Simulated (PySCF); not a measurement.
**GW calculation of C2H7NSi**

- system: C2H7NSi
- method: G0W0 (PBE)/STO-3G, RKS (PySCF 2.14.0)

The geometry comes from this level: GFN2-xTB.

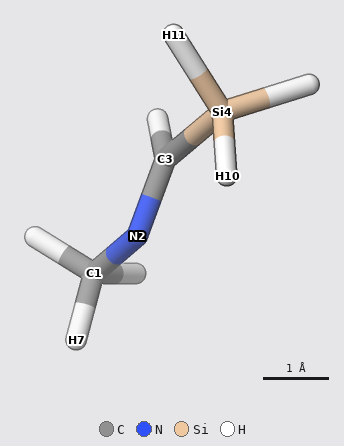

**Figure 1.** The structure (stick view, seen at an oblique angle; atoms are numbered from 1 in the order of the input). Bond lengths as drawn: C–H 1.09 to 1.10 Å, C–N 1.26 to 1.44 Å, C–Si 1.89 Å and H–Si 1.46 to 1.47 Å.

### Input (job.py)
```python
# C/N=C/[SiH3]
from pyscf import gto, dft, gw

mol = gto.M(
    atom='''
C     -0.923780     1.791700    -0.330430
N     -0.062580     0.654120    -0.515960
C     -0.045130    -0.280700     0.326370
Si     1.091030    -1.766590     0.066790
H     -0.706340     2.308060     0.609530
H     -1.975840     1.492860    -0.310990
H     -0.763920     2.478330    -1.161090
H     -0.685690    -0.253670     1.225840
H      1.966920    -1.865340     1.239150
H      1.857070    -1.592920    -1.159610
H      0.248250    -2.965860     0.010410
''',
    verbose=3,
    max_memory=1860,
    basis='sto-3g',
)

calc0 = dft.RKS(mol)
calc0.xc = 'pbe'
calc0.conv_tol = 1e-10
calc0.grids.level = 4
calc0.kernel()
if not calc0.converged:
    calc0 = calc0.newton().run(calc0.mo_coeff, calc0.mo_occ)

etot = calc0.e_tot
print(f'total energy: {etot:.8f} hartree')

nocc = mol.nelec[0]
orbs = list(range(max(0, nocc - 2), min(mol.nao, nocc + 2)))
mygw = gw.GW(calc0, freq_int='ac')
mygw.orbs = orbs
mygw.kernel()
print('orbital   mean field (eV)   quasiparticle (eV)')
for p in orbs:
    print('%4d %12.4f %12.4f' % (p + 1, calc0.mo_energy[p] * 27.211386, mygw.mo_energy[p] * 27.211386))
```

Run as:
```bash
OMP_NUM_THREADS=1 python job.py
```

### Log
```
converged SCF energy = -419.254849344887
total energy: -419.25484934 hartree

WARN: GW QP energies may not be sorted from min to max

orbital   mean field (eV)   quasiparticle (eV)
  19      -5.2474      -8.5286
  20      -2.3529      -5.3587
  21       1.7031       7.1776
  22       7.0167      12.1923
```

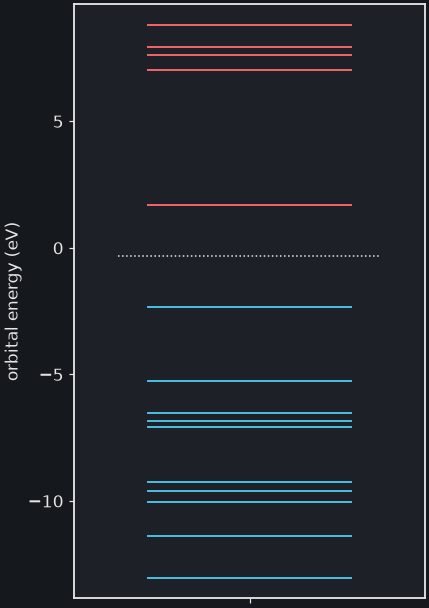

**Figure 2.** Orbital energies near the frontier; the dotted line parts filled from empty levels, and levels within 0.02 eV of each other stand side by side. Highest filled −2.35 eV, lowest empty 1.70 eV, 4.05 eV apart.

### Results in brief

- outcome: converged
- total energy: −419.254849 hartree
- basis functions: 31
- HOMO: −2.35 eV
- LUMO: 1.70 eV
- dipole moment: 1.26 D
- hardware: 1 thread of Arm Neoverse V2, 24 GiB of memory available, shared host
- wall time: 6 s
- peak memory: 0.25 GiB
